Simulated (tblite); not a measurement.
# C5H13BO2Si: geometry relaxation (part 1 of 4)

- system: C5H13BO2Si, SMILES C=C(CB(O)O)[SiH2]CC
- method: GFN2-xTB geometry optimisation, gas phase (tblite 0.8.0)

It belongs to a series of runs on one base structure; here: SiH2 inserted into a C-C bond.

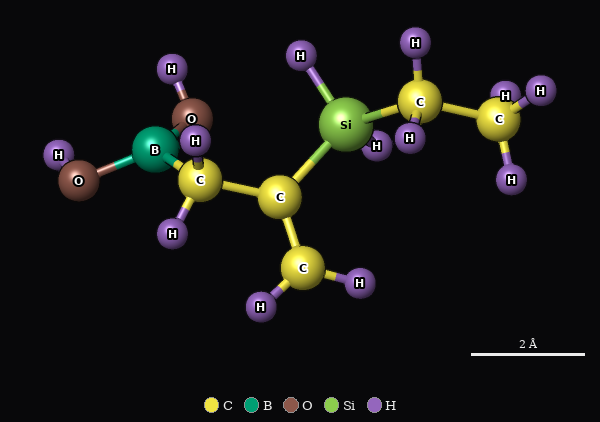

*The input geometry (ball-and-stick view, seen at a tilt).*

Bond lengths as drawn: B–C 1.60 Å, B–O 1.45 to 1.48 Å, C–C 1.34 to 1.50 Å, C–H 1.08 to 1.14 Å, C–Si 1.85 to 1.87 Å, H–O 0.99 to 1.00 Å and H–Si 1.46 to 1.47 Å.

### Input
```
{"job": {"kind": "relax", "xc": "GFN2-xTB", "basis": "xTB"}, "charge": 0, "multiplicity": 1}
C     -0.538300    -1.740000    -1.031300
C     -0.614700    -0.699700    -0.189600
C     -1.769600    -0.676500     0.748900
B     -2.660700     0.635200     0.546000
O     -2.169300     1.828800    -0.116600
O     -4.129800     0.431200     0.543700
Si     0.700800     0.605700    -0.178900
C      2.336200    -0.038100     0.446500
C      3.443100     0.010800    -0.569400
H     -1.339100    -2.458500    -0.977700
H      0.285000    -1.807500    -1.728900
H     -2.420800    -1.564600     0.517100
H     -1.449200    -0.791300     1.808400
H     -2.314400     2.642900     0.423100
H     -4.525400     1.339800     0.431900
H      0.801700     1.242100    -1.493100
H      0.256500     1.638100     0.776000
H      2.206000    -1.144200     0.687400
H      2.637100     0.451300     1.391400
H      3.369900    -0.788900    -1.323900
H      3.439500     1.016600    -1.018200
H      4.445000    -0.113700    -0.079000
```

The first line tells a small driver script what to run in tblite; the rest is the geometry in Å.

Hardware: 1 CPU thread, shared host.

Run as:
```bash
OMP_NUM_THREADS=1 python <driver script> task.json out
```

### Output
```
step      E/eV     max force
  0    -773.52061    3.586
  1    -774.02085    2.113
  2    -774.19222    1.490
  3    -774.26812    0.729
  4    -774.33232    0.748
  5    -774.39512    0.823
  6    -774.44686    0.920
  7    -774.48877    0.556
  8    -774.52196    0.468
  9    -774.54843    0.577
 10    -774.57219    0.416
 11    -774.58444    0.342
 12    -774.59462    0.334
 13    -774.60460    0.454
 14    -774.61893    0.376
 15    -774.62965    0.261
 16    -774.63691    0.170
 17    -774.64195    0.191
 18    -774.64620    0.178
 19    -774.64926    0.100
 20    -774.65101    0.167
 21    -774.65230    0.088
 22    -774.65345    0.079
 23    -774.65524    0.084
 24    -774.65654    0.108
 25    -774.65842    0.115
 26    -774.66021    0.099
 27    -774.66245    0.093
 28    -774.66500    0.124
 29    -774.66798    0.124
 30    -774.67120    0.148
 31    -774.67458    0.134
 32    -774.67809    0.140
 33    -774.68170    0.169
 34    -774.68503    0.122
 35    -774.68781    0.099
 36    -774.69024    0.105
 37    -774.69280    0.129
 38    -774.69582    0.134
 39    -774.69906    0.109
 40    -774.70195    0.106
 41    -774.70390    0.166
 42    -774.70580    0.142
 43    -774.70750    0.092
 44    -774.70949    0.062
 45    -774.71023    0.053
 46    -774.71102    0.054
 47    -774.71149    0.051
 48    -774.71214    0.066
 49    -774.71282    0.059
 50    -774.71351    0.059
 51    -774.71410    0.065
 52    -774.71470    0.061
 53    -774.71539    0.067
 54    -774.71612    0.059
 55    -774.71672    0.050
 56    -774.71720    0.054
 57    -774.71769    0.050
 58    -774.71827    0.051
 59    -774.71889    0.056
 60    -774.71949    0.067
 61    -774.72003    0.065
 62    -774.72053    0.058
 63    -774.72093    0.048
 64    -774.72124    0.048
 65    -774.72152    0.042
 66    -774.72190    0.060
 67    -774.72236    0.069
 68    -774.72276    0.046
 69    -774.72302    0.037
 70    -774.72323    0.034
 71    -774.72355    0.062
 72    -774.72403    0.080
 73    -774.72456    0.067
 74    -774.72500    0.041
 75    -774.72538    0.040
 76    -774.72589    0.077
 77    -774.72664    0.107
 78    -774.72750    0.102
 79    -774.72825    0.062
 80    -774.72894    0.061
 81    -774.72976    0.064
 82    -774.73084    0.093
 83    -774.73198    0.075
 84    -774.73292    0.079
 85    -774.73373    0.075
 86    -774.73460    0.083
 87    -774.73547    0.085
 88    -774.73610    0.050
 89    -774.73646    0.053
 90    -774.73677    0.050
 91    -774.73732    0.074
 92    -774.73824    0.093
 93    -774.73927    0.082
 94    -774.73999    0.062
 95    -774.74050    0.061
 96    -774.74104    0.059
 97    -774.74171    0.059
 98    -774.74244    0.057
 99    -774.74308    0.050
100    -774.74364    0.060
101    -774.74422    0.057
102    -774.74476    0.050
103    -774.74510    0.033
104    -774.74530    0.024
105    -774.74549    0.030
106    -774.74577    0.036
107    -774.74613    0.043
108    -774.74646    0.035
109    -774.74667    0.038
110    -774.74679    0.022
111    -774.74690    0.021
112    -774.74703    0.024
113    -774.74718    0.036
114    -774.74734    0.040
115    -774.74749    0.038
116    -774.74765    0.027
117    -774.74782    0.022
118    -774.74799    0.032
119    -774.74816    0.033
120    -774.74836    0.034
121    -774.74862    0.028
122    -774.74892    0.032
123    -774.74926    0.043
124    -774.74956    0.039
125    -774.74977    0.030
126    -774.74992    0.025
127    -774.75005    0.027
128    -774.75020    0.032
129    -774.75035    0.025
130    -774.75047    0.021
131    -774.75054    0.021
132    -774.75060    0.022
133    -774.75067    0.019
134    -774.75078    0.025
135    -774.75091    0.030
136    -774.75106    0.031
137    -774.75121    0.035
138    -774.75135    0.030
139    -774.75148    0.029
140    -774.75160    0.028
141    -774.75172    0.030
142    -774.75185    0.030
143    -774.75199    0.024
144    -774.75209    0.016
145    -774.75216    0.017
146    -774.75222    0.016
147    -774.75229    0.019
148    -774.75237    0.017
149    -774.75244    0.015
150    -774.75249    0.015
151    -774.75254    0.014
152    -774.75259    0.016
153    -774.75266    0.021
154    -774.75275    0.030
155    -774.75287    0.040
156    -774.75304    0.045
157    -774.75327    0.038
158    -774.75352    0.030
159    -774.75372    0.028
160    -774.75387    0.029
161    -774.75402    0.028
162    -774.75417    0.060
163    -774.75432    0.031
164    -774.75447    0.028
165    -774.75466    0.026
166    -774.75482    0.030
167    -774.75514    0.038
168    -774.75537    0.030
169    -774.75551    0.028
170    -774.75562    0.025
171    -774.75573    0.034
172    -774.75587    0.036
173    -774.75599    0.026
174    -774.75611    0.021
175    -774.75621    0.021
176    -774.75631    0.018
177    -774.75638    0.027
178    -774.75643    0.016
179    -774.75647    0.014
180    -774.75651    0.013
181    -774.75654    0.014
182    -774.75658    0.015
183    -774.75661    0.013
184    -774.75664    0.012
185    -774.75667    0.012
186    -774.75671    0.015
187    -774.75675    0.015
188    -774.75679    0.014
189    -774.75683    0.012
190    -774.75686    0.013
191    -774.75690    0.011
192    -774.75694    0.014
193    -774.75699    0.016
194    -774.75704    0.013
195    -774.75706    0.011
196    -774.75709    0.011
197    -774.75712    0.012
198    -774.75715    0.012
199    -774.75717    0.010
```

### Trajectory as extended XYZ (Å, eV, eV/Å), 37 of the 200 frames kept, from step=0 to step=199
```
22
Properties=species:S:1:pos:R:3:forces:R:3 step=0 energy=-773.52061
C    -0.5383   -1.7400   -1.0313    0.0510   0.8890   0.5140
C    -0.6147   -0.6997   -0.1896    0.0440  -1.3020  -0.4390
C    -1.7696   -0.6765    0.7489   -0.8970  -0.1210   0.3930
B    -2.6607    0.6352    0.5460   -2.1750   0.3510  -1.8590
O    -2.1693    1.8288   -0.1166   -0.6850  -0.6210   2.3910
O    -4.1298    0.4312    0.5437    2.6400   2.3850   0.4460
Si    0.7008    0.6057   -0.1789   -0.8010   1.2960   0.1470
C     2.3362   -0.0381    0.4465    0.2850  -2.0600   0.9910
C     3.4431    0.0108   -0.5694    1.4020   0.4730  -0.0160
H    -1.3391   -2.4585   -0.9777    0.2790  -0.3710  -0.4910
H     0.2850   -1.8075   -1.7289   -0.3330  -0.3120  -0.0110
H    -2.4208   -1.5646    0.5171    0.4300   0.7180   0.4110
H    -1.4492   -0.7913    1.8084   -0.0560   0.1590  -0.6170
H    -2.3144    2.6429    0.4231    0.0500  -1.0110  -0.9740
H    -4.5254    1.3398    0.4319    0.2630  -1.5370  -0.0370
H     0.8017    1.2421   -1.4931    0.0710  -0.0480  -0.0980
H     0.2565    1.6381    0.7760    0.1660   0.0580   0.0330
H     2.2060   -1.1442    0.6874    0.1000   1.1390   0.1180
H     2.6371    0.4513    1.3914   -0.0940  -0.1780  -0.5250
H     3.3699   -0.7889   -1.3239   -0.1630   0.6160   0.2090
H     3.4395    1.0166   -1.0182    0.1800  -0.5570  -0.2140
H     4.4450   -0.1137   -0.0790   -0.7560   0.0330  -0.3710
22
Properties=species:S:1:pos:R:3:forces:R:3 step=6 energy=-774.44686
C    -0.5452   -1.7338   -1.0291    0.1250  -0.3330  -0.3050
C    -0.6224   -0.7283   -0.1735    0.0560  -0.0470  -0.2770
C    -1.8158   -0.6631    0.7177    0.0240  -0.3830   0.0380
B    -2.6935    0.6116    0.4332   -0.5920   0.5570   0.4310
O    -2.0847    1.7638    0.0419    0.2820   0.1610   0.2280
O    -4.0392    0.5224    0.6473    0.2530   0.2080  -0.1800
Si    0.6596    0.6555   -0.1463   -0.0670   0.1170   0.0560
C     2.3280   -0.0849    0.4465    0.0680  -0.2980   0.2780
C     3.4693    0.0242   -0.5534    0.1680   0.0030  -0.1540
H    -1.2901   -2.5174   -1.0616   -0.0170   0.0120  -0.0080
H     0.2553   -1.8493   -1.7388    0.1370   0.0670  -0.0100
H    -2.4295   -1.5490    0.5677   -0.0840  -0.1970  -0.0010
H    -1.4762   -0.7179    1.7519   -0.0670   0.3140   0.1350
H    -2.3730    2.6253    0.3543   -0.2790  -0.2860  -0.3680
H    -4.5633    1.2925    0.4045    0.0960  -0.1260   0.1170
H     0.8116    1.2365   -1.5020   -0.0470  -0.0760   0.2190
H     0.2744    1.6984    0.8223    0.1870  -0.0590  -0.0660
H     2.2124   -1.1430    0.7389    0.0120   0.3330  -0.1610
H     2.6347    0.4285    1.3568   -0.0330   0.1030   0.0780
H     3.3569   -0.7241   -1.3277    0.0080  -0.1620  -0.1330
H     3.4705    0.9896   -1.0536    0.0290   0.0990   0.1330
H     4.4497   -0.1181   -0.0832   -0.2570  -0.0070  -0.0490
22
Properties=species:S:1:pos:R:3:forces:R:3 step=11 energy=-774.58444
C    -0.5281   -1.7673   -1.0652   -0.0220   0.0440  -0.0050
C    -0.6370   -0.7549   -0.2126   -0.0100   0.0560   0.1730
C    -1.8314   -0.6849    0.7016    0.0890   0.0170   0.0130
B    -2.6863    0.6411    0.4820    0.0090  -0.2090  -0.1550
O    -2.0091    1.7617    0.1428   -0.2000   0.2330   0.1500
O    -4.0224    0.5616    0.6611   -0.1130  -0.0270  -0.0730
Si    0.6464    0.6478   -0.1180   -0.0280  -0.1800  -0.0100
C     2.3331   -0.0825    0.4548   -0.0750   0.0060  -0.0230
C     3.4629    0.0207   -0.5699   -0.0350   0.0320   0.0730
H    -1.2773   -2.5492   -1.1016    0.1070   0.0210  -0.0690
H     0.2918   -1.8561   -1.7616   -0.0360   0.0100   0.0650
H    -2.4479   -1.5839    0.5922    0.0880   0.1420   0.0780
H    -1.5001   -0.6291    1.7446    0.1070  -0.1610  -0.0740
H    -2.4627    2.6006    0.2469   -0.0210  -0.0210  -0.2380
H    -4.5861    1.2961    0.4157    0.0880   0.1260   0.1050
H     0.8041    1.2236   -1.4627   -0.0420   0.0240   0.0030
H     0.3252    1.7166    0.8370    0.0840  -0.0820   0.0120
H     2.2150   -1.1292    0.7378    0.0320  -0.0200  -0.0050
H     2.6340    0.4413    1.3651    0.0560   0.0030  -0.0710
H     3.3544   -0.7275   -1.3542   -0.0610   0.0880   0.0530
H     3.4846    1.0037   -1.0356   -0.0550  -0.0080   0.0170
H     4.4265   -0.1307   -0.0866    0.0380  -0.0930  -0.0190
22
Properties=species:S:1:pos:R:3:forces:R:3 step=17 energy=-774.64195
C    -0.5225   -1.7642   -1.0731    0.0060   0.0300   0.0760
C    -0.6340   -0.7660   -0.2046   -0.0770   0.0290   0.0000
C    -1.8204   -0.6808    0.7116   -0.0420   0.0390   0.0290
B    -2.6994    0.6389    0.4786    0.1500  -0.0790   0.0880
O    -2.0395    1.7919    0.2117   -0.0800  -0.0160  -0.0640
O    -4.0437    0.5503    0.6126    0.0510   0.0220  -0.0720
Si    0.6486    0.6190   -0.1141    0.0560   0.0160   0.0170
C     2.3329   -0.0889    0.4592    0.0460   0.0020  -0.0280
C     3.4551    0.0237   -0.5649   -0.0160  -0.0340  -0.0310
H    -1.2545   -2.5551   -1.1331   -0.0410  -0.0300  -0.0290
H     0.3097   -1.8428   -1.7510    0.0510   0.0120  -0.0290
H    -2.4381   -1.5768    0.6178   -0.0040   0.0360  -0.0030
H    -1.4598   -0.6502    1.7445    0.0050   0.0200  -0.0250
H    -2.5331    2.6095    0.1245   -0.0420  -0.0670  -0.0370
H    -4.5533    1.3486    0.4665   -0.0230   0.0150   0.0260
H     0.7803    1.2225   -1.4436   -0.0080   0.0260  -0.1170
H     0.3708    1.6820    0.8445   -0.0840   0.0770   0.1320
H     2.2287   -1.1353    0.7367    0.0310  -0.0880   0.1050
H     2.6454    0.4510    1.3537   -0.0210  -0.0460   0.0480
H     3.3258   -0.7089   -1.3565   -0.0500   0.0330  -0.0830
H     3.4714    1.0146   -1.0120    0.0510  -0.0100   0.0220
H     4.4192   -0.1637   -0.0953    0.0400   0.0140  -0.0250
22
Properties=species:S:1:pos:R:3:forces:R:3 step=22 energy=-774.65345
C    -0.5199   -1.7628   -1.0679    0.0030   0.0340  -0.0150
C    -0.6384   -0.7604   -0.2047    0.0410  -0.0080  -0.0130
C    -1.8190   -0.6779    0.7177    0.0020   0.0210   0.0080
B    -2.6924    0.6373    0.4877   -0.0350   0.0420  -0.0350
O    -2.0483    1.7960    0.2137    0.0180   0.0390  -0.0640
O    -4.0401    0.5509    0.5925   -0.0090  -0.0110   0.0320
Si    0.6523    0.6244   -0.1099   -0.0050   0.0280   0.0130
C     2.3371   -0.0990    0.4621   -0.0010   0.0110   0.0090
C     3.4548    0.0187   -0.5681   -0.0120   0.0010  -0.0040
H    -1.2505   -2.5563   -1.1459   -0.0060   0.0320   0.0340
H     0.3153   -1.8361   -1.7458    0.0160   0.0200   0.0100
H    -2.4405   -1.5699    0.6245   -0.0090  -0.0060   0.0000
H    -1.4483   -0.6498    1.7448    0.0100   0.0070   0.0400
H    -2.5630    2.5956    0.0875   -0.0140  -0.0650  -0.0080
H    -4.5456    1.3587    0.4822    0.0130  -0.0310  -0.0170
H     0.7730    1.2236   -1.4538   -0.0010  -0.0230   0.0750
H     0.3651    1.6826    0.8676   -0.0240  -0.0570  -0.0280
H     2.2399   -1.1458    0.7552    0.0020   0.0120  -0.0180
H     2.6455    0.4418    1.3584    0.0200  -0.0150   0.0140
H     3.3094   -0.6958   -1.3745   -0.0010   0.0150  -0.0150
H     3.4792    1.0153   -1.0024    0.0030   0.0100   0.0340
H     4.4240   -0.1719   -0.1072   -0.0120  -0.0550  -0.0550
22
Properties=species:S:1:pos:R:3:forces:R:3 step=28 energy=-774.66500
C    -0.5141   -1.7402   -1.0673    0.0160  -0.0660   0.0240
C    -0.6299   -0.7506   -0.1908    0.0340  -0.0070   0.0070
C    -1.8118   -0.6650    0.7314    0.0900  -0.0770  -0.0380
B    -2.6842    0.6419    0.4754   -0.0270  -0.0240   0.0540
O    -2.0563    1.8010    0.1640   -0.0880  -0.0240  -0.0440
O    -4.0306    0.5469    0.5971    0.0240   0.0060   0.0370
Si    0.6651    0.6243   -0.0862   -0.0710  -0.0320   0.0240
C     2.3494   -0.1072    0.4711   -0.0140  -0.0320   0.0250
C     3.4489    0.0141   -0.5777    0.0270  -0.0080   0.0080
H    -1.2499   -2.5311   -1.1387    0.0510   0.0380  -0.0480
H     0.3325   -1.8124   -1.7354   -0.1030   0.0010   0.0410
H    -2.4383   -1.5544    0.6351    0.0270  -0.0040   0.0230
H    -1.4353   -0.6418    1.7582   -0.0590   0.0380  -0.0130
H    -2.6210    2.5625    0.0261    0.0470   0.0860  -0.0430
H    -4.5382    1.3520    0.4832   -0.0340  -0.0080  -0.0340
H     0.7688    1.2200   -1.4264    0.0440   0.0440   0.0000
H     0.3316    1.6567    0.8956    0.0320   0.0220   0.0410
H     2.2489   -1.1551    0.7607   -0.0020   0.0110  -0.0500
H     2.6657    0.4223    1.3717    0.0600   0.0110  -0.0270
H     3.2733   -0.6628   -1.4103   -0.0840   0.0350  -0.0150
H     3.4916    1.0288   -0.9661    0.0300  -0.0060   0.0020
H     4.4236   -0.2308   -0.1571    0.0000  -0.0050   0.0280
22
Properties=species:S:1:pos:R:3:forces:R:3 step=33 energy=-774.68170
C    -0.5012   -1.7296   -1.0518   -0.0180   0.0290  -0.0160
C    -0.6066   -0.7515   -0.1635   -0.0800   0.0100   0.0060
C    -1.7954   -0.6599    0.7406   -0.1120   0.1020   0.0750
B    -2.6820    0.6412    0.4669   -0.0240   0.0160  -0.0620
O    -2.0909    1.7961    0.0734    0.0370  -0.0490  -0.0290
O    -4.0203    0.5433    0.6450   -0.0740  -0.0590  -0.0010
Si    0.6742    0.6267   -0.0424    0.0590   0.0260  -0.0120
C     2.3661   -0.1166    0.4819   -0.0040   0.0540  -0.0320
C     3.4441    0.0084   -0.5900   -0.0700   0.0090  -0.0190
H    -1.2458   -2.5028   -1.1500   -0.0530  -0.0780  -0.0030
H     0.3316   -1.7881   -1.7280    0.1050  -0.0440  -0.0660
H    -2.4220   -1.5503    0.6574    0.0390  -0.0090   0.0020
H    -1.4480   -0.6051    1.7742    0.0270  -0.0160   0.0500
H    -2.6632    2.5537   -0.0655    0.0570  -0.0230  -0.0230
H    -4.5469    1.3221    0.4575   -0.0160   0.0030   0.0330
H     0.7893    1.2357   -1.3763    0.0200   0.0610   0.0180
H     0.3028    1.6368    0.9501    0.0690   0.0130   0.0390
H     2.2530   -1.1695    0.7440    0.0340   0.0180   0.0400
H     2.7199    0.4006    1.3754   -0.0190  -0.0570   0.0220
H     3.1906   -0.5995   -1.4562    0.0360   0.0130   0.0190
H     3.5254    1.0425   -0.9192    0.0670  -0.0300   0.0200
H     4.4150   -0.3146   -0.2096   -0.0780   0.0110  -0.0600
```

Time and hardware: the GFN2-xTB geometry optimisation behind this (22 atoms in its input) took 3.1 s (wall time) on one thread of Arm Neoverse N1, with a peak memory of 0.18 GiB. The machine was shared, so the time is rough.
